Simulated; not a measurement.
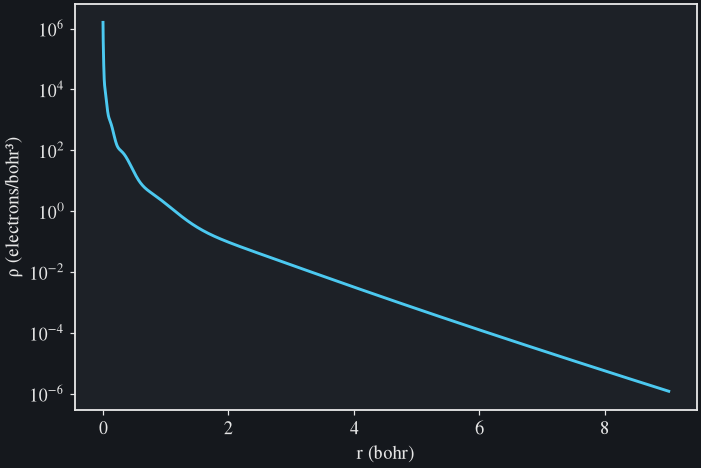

Atomic astatine (At) in the configuration [Xe] 4f14 5d10 6s2 6p5 (high spin). Method: scalar-relativistic Kohn-Sham, exchange-only B88, spin-polarised, spherical densities, point nucleus; computed with the in-house radial solver.

The plot shows the electron density ρ(r) on a logarithmic scale.

Describe it and give its main numbers.

Answer. The density falls from 1.6×10⁶ electrons/bohr³ at the inner end (r = 0.00059 bohr) to 0.001 at r = 4.71 bohr, a common measure of the size of an atom or ion. The highest occupied orbital, 6p down (⟨r⟩ = 2.69 bohr, −5.42 eV), is also the most diffuse and sets the fall-off far out: over the last part drawn ln ρ falls by 1.5 per bohr, against 2√(−2ε) = 1.3 for the pure exponential. The steps in the slope mark the shells; the radial density has its minima at 0.020, 0.084 and 0.24 bohr.

The run behind this took 0.42 s of wall time on one thread (processor not recorded).
